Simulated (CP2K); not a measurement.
# PM3 run of C3H6F2O (SMILES CC(O)(F)CF)

What is the vertical electron affinity of C3H6F2O at PM3? 

The results are computed with CP2K 2026.2.

1 further run of the same task is left out (set aside as unsound or not needed).

### 1 The system as given

C3H6F2O has 12 atoms, charge 0, and is taken as a singlet. As SMILES, `CC(O)(F)CF`. Geometry: relaxed at PBE0-D4/def2-TZVP. This is one conformer, not always the lowest.

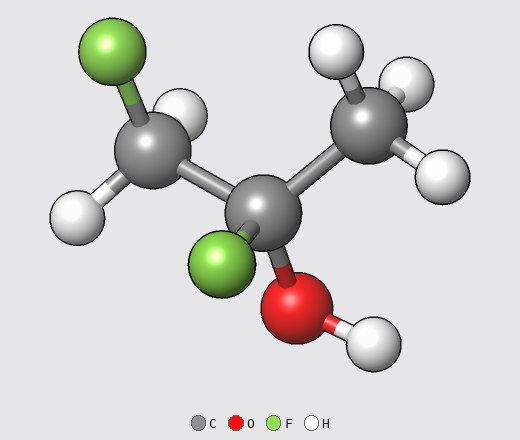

The structure, seen from a chosen angle (carbon grey, oxygen red, fluorine green, hydrogen white).

### 2 A single-point energy at PM3

calc.inp

```
&GLOBAL
 PROJECT calc
 RUN_TYPE ENERGY
 PRINT_LEVEL MEDIUM
&END

&FORCE_EVAL
 METHOD Quickstep
 &DFT
  CHARGE 0
  MULTIPLICITY 1
  &QS
   METHOD PM3
   EPS_DEFAULT 1.0E-10
   &SE
    &COULOMB
     CUTOFF [angstrom] 50
     RC_RANGE [angstrom] 0
    &END
    &EXCHANGE
     CUTOFF [angstrom] 50
     RC_RANGE [angstrom] 0
    &END
   &END
  &END
  &POISSON
   PERIODIC NONE
   POISSON_SOLVER ANALYTIC
  &END
  &SCF
   SCF_GUESS ATOMIC
   EPS_SCF 1.0E-07
   MAX_SCF 100
   ADDED_MOS 2
   &DIAGONALIZATION
    ALGORITHM STANDARD
   &END
   &MIXING
    METHOD DIRECT_P_MIXING
    ALPHA 0.4
   &END
  &END
  &PRINT
   &MOMENTS
    PERIODIC F
    REFERENCE COM
    MAX_MOMENT 1
   &END
   &MO ON
    ENERGIES T
    OCCUPATION_NUMBERS T
    NDIGITS 6
    &EACH
     QS_SCF 0
    &END
    ADD_LAST NUMERIC
   &END
   &HIRSHFELD OFF
   &END
  &END
 &END
 &SUBSYS
  &CELL
   ABC [angstrom] 19.8 19 19.1
   PERIODIC NONE
  &END
  &COORD
   C     -1.223800     0.373000    -0.223300
   C      0.207400    -0.083700    -0.361800
   O      0.334600    -1.405900    -0.733200
   F      0.800100     0.716200    -1.333100
   C      1.027700     0.053800     0.906400
   F      0.955400     1.339700     1.384400
   H     -1.744200    -0.240700     0.513000
   H     -1.257700     1.415500     0.090400
   H     -1.730200     0.284000    -1.187500
   H     -0.263600    -1.583100    -1.465600
   H      0.642600    -0.628800     1.667700
   H      2.069600    -0.185100     0.681700
  &END
  &TOPOLOGY
   &CENTER_COORDINATES
   &END
  &END
 &END
&END
```

On the command line:

```console
$ OMP_NUM_THREADS=1 cp2k.psmp -i calc.inp -o calc.out
```

What it wrote:

```text
CP2K| version string:                                       CP2K version 2026.2
[...]
 GLOBAL| Method name                                                        CP2K
[...]
 GLOBAL| Run type                                                         ENERGY
[...]
                             - Atoms:                                         12
[...]
                             - Spherical basis functions:                     30
[...]
 Number of electrons:                                                         38
[...]
     1 P_Mix/Diag. 0.40E+00    0.0     0.80053870       -51.6152453297 -5.16E+01
[...]
    19 DIIS/Diag.  0.37E-07    0.0     0.00000005       -59.6506883051 -2.84E-14
  *** SCF run converged in    19 steps ***
  Core-core repulsion energy [eV]:                           3603.29699436387909
  Core Hamiltonian energy [eV]:                             -2693.07072762139705
  Two-electron integral energy [eV]:                        -5066.80808703959701
  Electronic energy [eV]:                                   -5226.47477114119465
  Total energy [eV]:                                        -1623.17777677731624
  Atomic reference energy [eV]:                              1616.51485154757711
  Heat of formation [kcal/mol]:                              -153.65071813448375
[...]
 SE_DIPOLE| Moment [Debye]          1.80119515       1.41557791      -0.02736542
 SE_DIPOLE| Derivative [a.u.]       0.00000000       0.00000000       0.00000000
 ENERGY| Total FORCE_EVAL ( QS ) energy [hartree]            -59.650688305079669
[...]
```

It took 1.5 s on 1 thread of AMD EPYC 7R43 (Zen 3), shared host; peak memory 0.18 GiB.

### 3 The doublet anion

molecule.inp

```
&FORCE_EVAL
    METHOD QUICKSTEP
    &DFT
        CHARGE -1
        MULTIPLICITY 2
        LSD T
        &QS
            METHOD PM3
            EPS_DEFAULT 1.0E-10
            &SE
                &COULOMB
                    CUTOFF [angstrom] 50
                    RC_RANGE [angstrom] 0
                &END COULOMB
                &EXCHANGE
                    CUTOFF [angstrom] 50
                    RC_RANGE [angstrom] 0
                &END EXCHANGE
            &END SE
        &END QS
        &POISSON
            PERIODIC NONE
            POISSON_SOLVER ANALYTIC
        &END POISSON
        &SCF
            SCF_GUESS ATOMIC
            EPS_SCF 1.0E-07
            MAX_SCF 150
            ADDED_MOS 8
            &DIAGONALIZATION
                ALGORITHM STANDARD
            &END DIAGONALIZATION
            &MIXING
                METHOD DIRECT_P_MIXING
                ALPHA 0.4
            &END MIXING
        &END SCF
        &PRINT
            &MOMENTS
                PERIODIC F
                REFERENCE COM
                MAX_MOMENT 1
            &END MOMENTS
            &MO ON
                ENERGIES T
                OCCUPATION_NUMBERS T
                NDIGITS 6
                &EACH
                    QS_SCF 0
                &END EACH
                ADD_LAST NUMERIC
            &END MO
            &HIRSHFELD OFF
            &END HIRSHFELD
        &END PRINT
    &END DFT
    &SUBSYS
        &CELL
            ABC [angstrom] 19.8 19 19.1
            PERIODIC NONE
        &END CELL
        &COORD
            C     -1.223800     0.373000    -0.223300
            C      0.207400    -0.083700    -0.361800
            O      0.334600    -1.405900    -0.733200
            F      0.800100     0.716200    -1.333100
            C      1.027700     0.053800     0.906400
            F      0.955400     1.339700     1.384400
            H     -1.744200    -0.240700     0.513000
            H     -1.257700     1.415500     0.090400
            H     -1.730200     0.284000    -1.187500
            H     -0.263600    -1.583100    -1.465600
            H      0.642600    -0.628800     1.667700
            H      2.069600    -0.185100     0.681700
        &END COORD
        &TOPOLOGY
            &CENTER_COORDINATES
            &END CENTER_COORDINATES
        &END TOPOLOGY
    &END SUBSYS
&END FORCE_EVAL

&GLOBAL
    PROJECT molecule
    RUN_TYPE ENERGY
    PRINT_LEVEL MEDIUM
&END GLOBAL
```

On the command line:

```console
$ OMP_NUM_THREADS=1 cp2k.psmp molecule.inp > molecule.out
```

What it wrote:

```text
CP2K| version string:                                       CP2K version 2026.2
[...]
 GLOBAL| Method name                                                        CP2K
[...]
 GLOBAL| Run type                                                         ENERGY
[...]
                             - Atoms:                                         12
[...]
                             - Spherical basis functions:                     30
[...]
 Number of electrons:                                                         20
[...]
     1 P_Mix/Diag. 0.40E+00    0.0     0.42076629       -51.9009193598 -5.19E+01
[...]
    79 DIIS/Diag.  0.61E-07    0.0     0.00000010       -59.5900379974 -3.41E-13
  *** SCF run converged in    79 steps ***
  Core-core repulsion energy [eV]:                           3603.29699436387909
  Core Hamiltonian energy [eV]:                             -2730.78410626739424
  Two-electron integral energy [eV]:                        -4988.08057214352266
  Electronic energy [eV]:                                   -5224.82439233915557
  Total energy [eV]:                                        -1621.52739797527647
  Atomic reference energy [eV]:                              1616.51485154757711
  Heat of formation [kcal/mol]:                              -115.59207581391316
[...]
 SE_DIPOLE| Moment [Debye]          1.79644191       0.41234302       0.76612050
 SE_DIPOLE| Derivative [a.u.]       0.00000000       0.00000000       0.00000000
 ENERGY| Total FORCE_EVAL ( QS ) energy [hartree]            -59.590037997445933
[...]
```

It took 2.3 s on 1 thread of AMD EPYC 7R43 (Zen 3), shared host; peak memory 0.18 GiB.

### 4 Outcome

At PM3:

| quantity | value |
| --- | --- |
| singlet C3H6F2O: total energy | -59.65069 Eh |
| singlet C3H6F2O: dipole moment | 2.29 D |
| singlet C3H6F2O: HOMO energy | -12.58 eV |
| singlet C3H6F2O: LUMO energy | 2.00 eV |
| singlet C3H6F2O: HOMO–LUMO gap | 14.58 eV |
| singlet C3H6F2O: heat of formation | -153.7 kcal/mol |
| doublet anion: total energy | -59.59004 Eh |
| doublet anion: HOMO energy (highest over α and β) | 1.27 eV |
| doublet anion: LUMO energy (lowest over α and β) | 8.60 eV |
| doublet anion: heat of formation | -115.6 kcal/mol |
| vertical electron affinity (to the doublet anion) | -1.650 eV |

The anion lies 1.65 eV (159 kJ/mol) above the neutral: the electron isn't bound at this level. The HOMO (doublet anion) lies at positive energy, 1.27 eV: the electron is unbound at this level or held by a compact basis; values depend on the basis.
